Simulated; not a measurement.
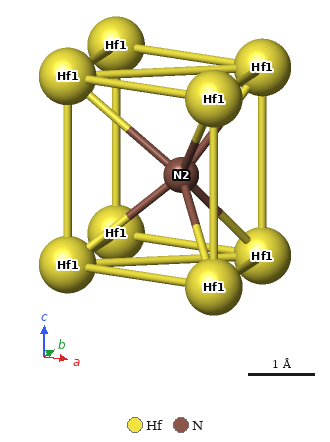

*The input geometry (ball-and-stick view of the cell of the calculation, seen slightly off an axis; atoms are numbered from 1 in the order of the input). An atom can appear more than once, as a periodic image.*

Near neighbours in the periodic cell (some may lie outside the picture): Hf has 8 Hf at 2.91 to 3.10 Å and 6 N at 2.31 Å; N has 6 Hf at 2.31 Å.

HfN: single-point calculation

- system: HfN (2 atoms in the cell)
- method: DFT, PBE, plane waves, PAW

The structure was built on a prototype by a generator; it need not be a known phase. The run did not end well. Figures and captions count atoms from 1; the log counts them from 0 in places.

Output
```
Engine: dft, aarch64-unknown-linux-gnu
Pseudopotentials: kind: paw
Pseudopotential: Hf, paw, valence charge 26, recommended cutoff 420 eV (normal), Hf.paw
Pseudopotential: N, paw, valence charge 5, recommended cutoff 420 eV (normal), N.paw
Functional definition: PBE
  parameter kappa = 0.804
  parameter beta = 0.06672455060314922
  exchange = pbe_x(kappa = kappa, mu = beta*pi^2/3)
  correlation = pbe_c(beta = beta)
Crystal: 2 atoms, lattice volume = 24.228 Å³
Basis set: ecut = 420 eV, 465 PW (Γ), exchange–correlation on 48×48×40 points (8 copies of the dense FFT grid, shifted against one another)
Bands: 20, of which v1, the nominal top of the filled ones, is band 16 counted from 1 (15 counted from 0)
Symmetry: 12 space group operations
Space group: P-6m2 (ITA 187), of the structure as read, at distance tolerance 2.9e-5 Å
k-points: 168 of 2352 (time reversal used)
Non-local potential: Hf, projectors of the file, l = 0: 3, l = 1: 2, l = 2: 2, l = 3: 3
Non-local potential: N, projectors of the file, l = 0: 2, l = 1: 2, l = 2: 1
PAW form: soft (Blöchl's): semilocal exchange-correlation on the pseudo side does not see the compensation charge
PAW one-centre angular grid: Hf, 590 points (default); XC on 64 Gauss nodes
PAW one-centre angular grid: N, 110 points (default); XC on 64 Gauss nodes
Initial density: superposition of atomic densities (neutral atoms: chi_scale 0, normalization atom), corrected by the library's trained network
Initial wavefunctions: pseudopotential atomic-orbital guess
Functional: x = pbe(κ = 0.804, μ = 0.2195149727645171), c = pbe(β = 0.06672455060314922)
SCF iter   1: F=—  HF=-16107.931057 eV  |F-HF|=—  |Δ(HF+E_count)|=         —  Δρ=1.11e-2  dr2=2.95e-2  ethr=1.77e-3  ⟨swp⟩=5.2  Hψ=13928  notcnv=0
SCF iter   2: F=—  HF=-16107.935539 eV  |F-HF|=—  |Δ(HF+E_count)|=   4.48e-3  Δρ=1.25e-2  dr2=4.34e-2  ethr=9.51e-5  ⟨swp⟩=2.0  Hψ=7343  notcnv=0  defer=57
SCF iter   3: F=—  HF=-16107.992948 eV  |F-HF|=—  |Δ(HF+E_count)|=   5.74e-2  Δρ=3.21e-2  dr2=2.83e-1  ethr=9.51e-5  ⟨swp⟩=3.1  Hψ=7004  notcnv=0  defer=57
SCF iter   4: F=—  HF=-16108.424341 eV  |F-HF|=—  |Δ(HF+E_count)|=   4.31e-1  Δρ=8.69e-2  dr2=2.14e0  ethr=9.51e-5  ⟨swp⟩=3.7  Hψ=9372  notcnv=0  defer=57
SCF iter   5: F=—  HF=-16111.664756 eV  |F-HF|=—  |Δ(HF+E_count)|=    3.24e0  Δρ=2.29e-1  dr2=1.40e1  ethr=9.51e-5  ⟨swp⟩=4.3  Hψ=12103  notcnv=0  defer=59
SCF iter   6: F=—  HF=-16134.373037 eV  |F-HF|=—  |Δ(HF+E_count)|=    2.27e1  Δρ=5.72e-1  dr2=1.04e2  ethr=9.51e-5  ⟨swp⟩=6.3  Hψ=15488  notcnv=0  defer=58
SCF iter   7: F=—  HF=-16329.193153 eV  |F-HF|=—  |Δ(HF+E_count)|=    1.95e2  Δρ=2.56e0  dr2=1.66e3  ethr=9.51e-5  ⟨swp⟩=12.5  Hψ=31068  notcnv=0  defer=202
SCF iter   8: F=—  HF=-20406.414769 eV  |F-HF|=—  |Δ(HF+E_count)|=    4.08e3  Δρ=4.24e0  dr2=4.23e3  ethr=9.51e-5  ⟨swp⟩=18.6  Hψ=53592  notcnv=7  defer=526
SCF iter   9: F=—  HF=-21125.424668 eV  |F-HF|=—  |Δ(HF+E_count)|=    7.19e2  Δρ=5.66e0  dr2=8.66e3  ethr=9.51e-5  ⟨swp⟩=36.6  Hψ=123664  notcnv=1  defer=561
SCF iter  10: F=—  HF=-25244.681353 eV  |F-HF|=—  |Δ(HF+E_count)|=    4.12e3  Δρ=5.95e0  dr2=9.16e3  ethr=9.51e-5  ⟨swp⟩=17.8  Hψ=64283  notcnv=1  defer=617
SCF iter  11: F=—  HF=-21803.575627 eV  |F-HF|=—  |Δ(HF+E_count)|=    3.44e3  Δρ=5.97e0  dr2=9.24e3  ethr=9.51e-5  ⟨swp⟩=41.1  Hψ=161000  notcnv=2  defer=615
SCF iter  12: F=—  HF=-25324.802594 eV  |F-HF|=—  |Δ(HF+E_count)|=    3.52e3  Δρ=5.97e0  dr2=9.25e3  ethr=9.51e-5  ⟨swp⟩=17.0  Hψ=61856  notcnv=1  defer=622
SCF iter  13: F=—  HF=-21807.879753 eV  |F-HF|=—  |Δ(HF+E_count)|=    3.52e3  Δρ=5.97e0  dr2=9.25e3  ethr=9.51e-5  ⟨swp⟩=40.8  Hψ=159407  notcnv=0  defer=616
SCF iter  14: F=—  HF=-25324.939148 eV  |F-HF|=—  |Δ(HF+E_count)|=    3.52e3  Δρ=5.97e0  dr2=9.25e3  ethr=9.51e-5  ⟨swp⟩=17.1  Hψ=62392  notcnv=2  defer=627
SCF iter  15: F=—  HF=-21807.907110 eV  |F-HF|=—  |Δ(HF+E_count)|=    3.52e3  Δρ=5.97e0  dr2=9.25e3  ethr=9.51e-5  ⟨swp⟩=40.9  Hψ=160302  notcnv=2  defer=616
SCF iter  16: F=—  HF=-25324.978909 eV  |F-HF|=—  |Δ(HF+E_count)|=    3.52e3  Δρ=5.97e0  dr2=9.25e3  ethr=9.51e-5  ⟨swp⟩=16.6  Hψ=61444  notcnv=2  defer=633
SCF iter  17: F=—  HF=-21807.894109 eV  |F-HF|=—  |Δ(HF+E_count)|=    3.52e3  Δρ=5.97e0  dr2=9.25e3  ethr=9.51e-5  ⟨swp⟩=41.2  Hψ=161119  notcnv=1  defer=615
SCF iter  18: F=—  HF=-25324.943418 eV  |F-HF|=—  |Δ(HF+E_count)|=    3.52e3  Δρ=5.97e0  dr2=9.25e3  ethr=9.51e-5  ⟨swp⟩=17.0  Hψ=62562  notcnv=1  defer=631
SCF iter  19: F=—  HF=-21807.893698 eV  |F-HF|=—  |Δ(HF+E_count)|=    3.52e3  Δρ=5.97e0  dr2=9.25e3  ethr=9.51e-5  ⟨swp⟩=41.4  Hψ=162021  notcnv=1  defer=610
SCF iter  20: F=—  HF=-25324.960782 eV  |F-HF|=—  |Δ(HF+E_count)|=    3.52e3  Δρ=5.97e0  dr2=9.25e3  ethr=9.51e-5  ⟨swp⟩=17.2  Hψ=63089  notcnv=1  defer=629
```

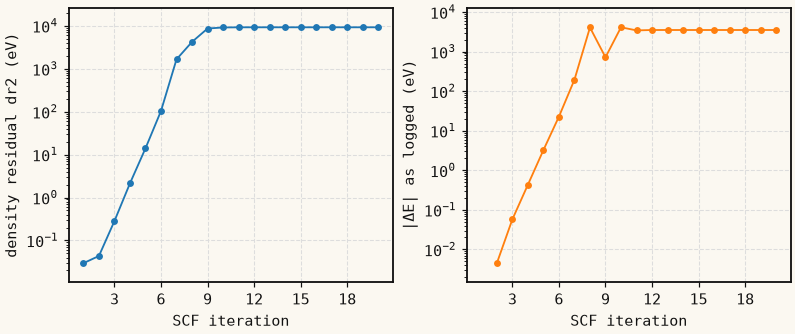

*Convergence of the self-consistent field: density residual dr2 and size of the energy change against the SCF iteration.*

The run ended after 20 iterations.

This output came from the following input.

Input
```yaml
crystal:
  lattice:
    - [3.099014986863, -2.886750779173e-11, 0.0]
    - [-1.549507493406, 2.683825705346, 0.0]
    - [0.0, 0.0, 2.9130017211]
  atoms:
    - { symbol: Hf, position: [-3.700743415525e-17, 0.0, 0.0] }
    - { symbol: "N", position: [0.6666666666667, 0.3333333333333, 0.5] }
basis:
  ecutwfc: 420
  ecutrho_ratio: 4
kpoints:
  mp_grid: { grid: [14, 14, 12] }
hamiltonian:
  xc: pbe
scf:
  occupations: { method: gaussian, width: 0.05 }
  mixing: { algorithm: anderson, beta: 1.0, ndim: 1, preconditioner: none }
  max_iter: 75
output:
  forces: true
  stress: true
```

Command:
```bash
dft run input.yaml --threads 2 --pin off --max-ram 2662MiB --backend cpu --events-out ev --progress --plain --runs-dir out
```

Outcome

| quantity | value |
| --- | --- |
| outcome | stopped at the time limit |
| space group (tolerance 0.01 Å) | P-6m2 (187) |
| hardware | 2 threads of Arm Neoverse V2, 24 GiB of memory available, shared host |
| wall time | 60 s (CPU time 2 min) |
| peak memory | 0.34 GiB |

Diagnosis

A setting was made wrong on purpose: mixing far too strong (`scf.mixing`). Undamped mixing lets the charge slosh. The run was cut off by its time limit, so the output is incomplete. Warnings of the run: Warning: RAYON_NUM_THREADS=2 ignored (pool sized by the plan → 2); use --threads N.
